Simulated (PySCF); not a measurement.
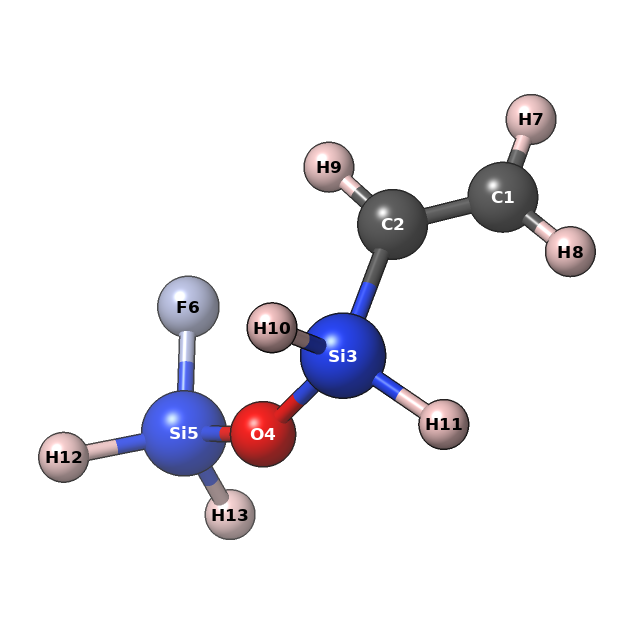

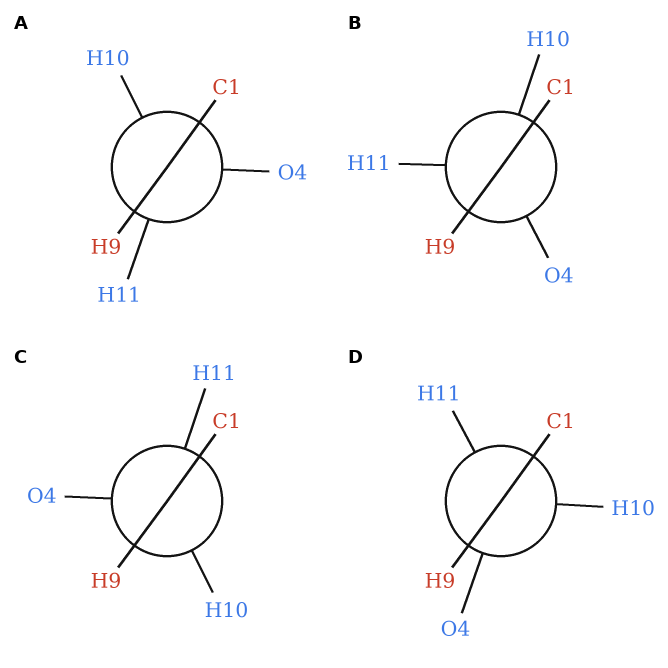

Distant atoms are faded towards the background colour. Bonds that would overlap in a projection are set slightly apart. The computed structure is the end point of a PBE0-D3(BJ)/def2-SVP optimisation. No frequency run is at hand to confirm it as a minimum.

Which Newman projection shows the view along C2–Si3, with C2 in front?

C. The torsion angle C1–C2–Si3–O4 is −123°, anticlinal.

Timing: the PBE0-D3(BJ)/def2-SVP geometry optimisation behind this (13 atoms in its input) took 89 s of wall time on one thread (processor not recorded).
